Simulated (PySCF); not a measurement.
## Run report: C$_{2}$H$_{8}$Si, geometry relaxation

- system: C$_{2}$H$_{8}$Si
- method: PBE0-D3(BJ)/def2-SVPD geometry optimisation, gas phase (PySCF 2.14.0)

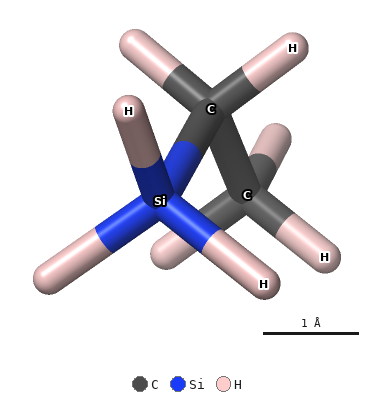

*The starting structure (stick view, seen at an oblique angle).*

### Input file
```
{"job": {"xc": "PBE0", "basis": "def2-SVPD", "d3": "d3bj", "grid": 2, "kind": "geom"}, "charge": 0, "multiplicity": 1}
C     -1.123635     0.829494     0.221200
C     -0.021458    -0.106360     0.705340
Si     1.098329    -0.725988    -0.701833
H     -0.698489     1.707118    -0.261466
H     -1.765699     0.326544    -0.498941
H     -1.744694     1.166276     1.050687
H     -0.477377    -0.957404     1.215646
H      0.580660     0.411400     1.454911
H      0.293366    -1.458060    -1.682392
H      2.123273    -1.611384    -0.145063
H      1.735724     0.418363    -1.358089
```

The first line tells a small driver script what to run in PySCF; the rest is the geometry in Å.

Launch command:
```bash
OMP_NUM_THREADS=1 python <driver script> task.json out
```

### The program's output
```
step   0  E = -370.14705529  max force = 0.016801
step   1  E = -370.14888152  max force = 0.002011
step   2  E = -370.14891463  max force = 0.000575
step   3  E = -370.14891799  max force = 0.000147
optimisation converged
```

### Trajectory as extended XYZ (Å, eV, eV/Å), 4 frames, from step=0 to step=3
```
11
Properties=species:S:1:pos:R:3:forces:R:3 step=0 energy=-10072.21441
C    -1.1236    0.8295    0.2212    0.2948  -0.2461   0.1040
C    -0.0215   -0.1064    0.7053   -0.0726   0.1268  -0.4389
Si    1.0983   -0.7260   -0.7018   -0.5096   0.2513   0.8640
H    -0.6985    1.7071   -0.2615    0.0641   0.3680  -0.1989
H    -1.7657    0.3265   -0.4989   -0.3002  -0.1034  -0.2838
H    -1.7447    1.1663    1.0507   -0.2267   0.1391   0.2226
H    -0.4774   -0.9574    1.2156   -0.0088  -0.3557   0.1324
H     0.5807    0.4114    1.4549    0.3142   0.0636   0.2041
H     0.2934   -1.4581   -1.6824   -0.2830  -0.2936  -0.4239
H     2.1233   -1.6114   -0.1451    0.4565  -0.3695   0.1155
H     1.7357    0.4184   -1.3581    0.2716   0.4195  -0.2969
11
Properties=species:S:1:pos:R:3:forces:R:3 step=1 energy=-10072.26410
C    -1.1335    0.8434    0.1933   -0.0429   0.0412  -0.0482
C    -0.0368   -0.0910    0.6942    0.0474  -0.0531   0.1034
Si    1.1038   -0.7344   -0.6664   -0.0184   0.0261  -0.0640
H    -0.7129    1.7339   -0.2986   -0.0095  -0.0193   0.0103
H    -1.7869    0.3445   -0.5387    0.0142   0.0114   0.0146
H    -1.7719    1.1942    1.0184    0.0169  -0.0093  -0.0202
H    -0.4814   -0.9591    1.2106    0.0273   0.0150  -0.0251
H     0.5836    0.4196    1.4508   -0.0035  -0.0236  -0.0321
H     0.3121   -1.4901   -1.6883    0.0080   0.0084   0.0131
H     2.1632   -1.6429   -0.1284   -0.0303   0.0157   0.0378
H     1.7758    0.4101   -1.3599   -0.0093  -0.0125   0.0104
11
Properties=species:S:1:pos:R:3:forces:R:3 step=2 energy=-10072.26500
C    -1.1325    0.8429    0.1926   -0.0088   0.0064  -0.0006
C    -0.0351   -0.0923    0.6947   -0.0021  -0.0032   0.0296
Si    1.1007   -0.7317   -0.6687    0.0024   0.0033  -0.0285
H    -0.7120    1.7327   -0.2991    0.0036  -0.0024   0.0020
H    -1.7853    0.3443   -0.5392    0.0032  -0.0029   0.0016
H    -1.7708    1.1937    1.0167   -0.0020   0.0017  -0.0011
H    -0.4764   -0.9620    1.2091    0.0020  -0.0017  -0.0095
H     0.5879    0.4159    1.4492    0.0037   0.0007  -0.0094
H     0.3104   -1.4888   -1.6893    0.0020   0.0016   0.0012
H     2.1541   -1.6381   -0.1183   -0.0028  -0.0010   0.0141
H     1.7741    0.4116   -1.3607   -0.0014  -0.0024   0.0006
11
Properties=species:S:1:pos:R:3:forces:R:3 step=3 energy=-10072.26509
C    -1.1329    0.8432    0.1933    0.0008  -0.0016   0.0043
C    -0.0350   -0.0923    0.6945   -0.0076   0.0054   0.0014
Si    1.1001   -0.7311   -0.6704    0.0029  -0.0020  -0.0013
H    -0.7118    1.7327   -0.2981    0.0007   0.0012  -0.0005
H    -1.7852    0.3441   -0.5385   -0.0006  -0.0006  -0.0011
H    -1.7714    1.1941    1.0172   -0.0009   0.0004   0.0009
H    -0.4753   -0.9630    1.2077   -0.0002  -0.0036  -0.0023
H     0.5895    0.4154    1.4479    0.0038   0.0017  -0.0017
H     0.3110   -1.4890   -1.6909    0.0003  -0.0001  -0.0007
H     2.1510   -1.6369   -0.1137    0.0002  -0.0008   0.0015
H     1.7749    0.4112   -1.3622    0.0004  -0.0002  -0.0006
```

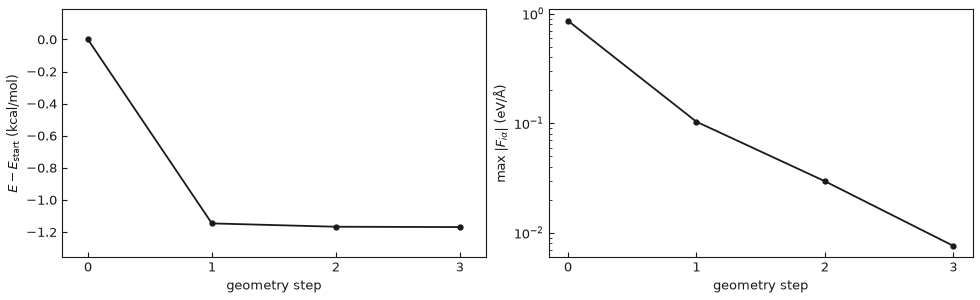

*Progress of the relaxation, step by step (steps are counted from 0).*

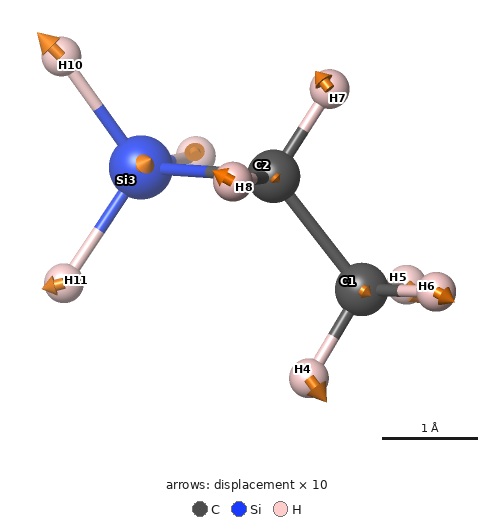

*The starting structure with the displacements as orange arrows, magnified 10 times (ball-and-stick view, seen at a tilt). The two geometries are laid on each other by the best rigid fit.*

The atom that moves furthest after the best rigid fit is H10 (0.037 Å). Largest moves by element: H 0.037 Å, Si 0.024 Å, C 0.012 Å. Among the contacts that change: Si3–H9 1.465 → 1.496 Å, Si3–H11 1.465 → 1.496 Å, Si3–H10 1.464 → 1.495 Å, C2–Si3 1.902 → 1.887 Å. After 3 geometry steps the energy has fallen by 1.17 kcal/mol. Largest force component: 0.86 eV/Å at the start, 0.0076 eV/Å at the end. (Atoms are counted from 1 in the order of the input.)

### Results in brief

- outcome: converged
- total energy: −370.148918 hartree
- dipole moment: 0.87 D
- point group: Cs
- hardware: 1 CPU thread, shared host
- wall time: 38 s
- peak memory: 0.57 GiB

Hardware used: one thread of Arm Neoverse N1. The machine was shared with other jobs.
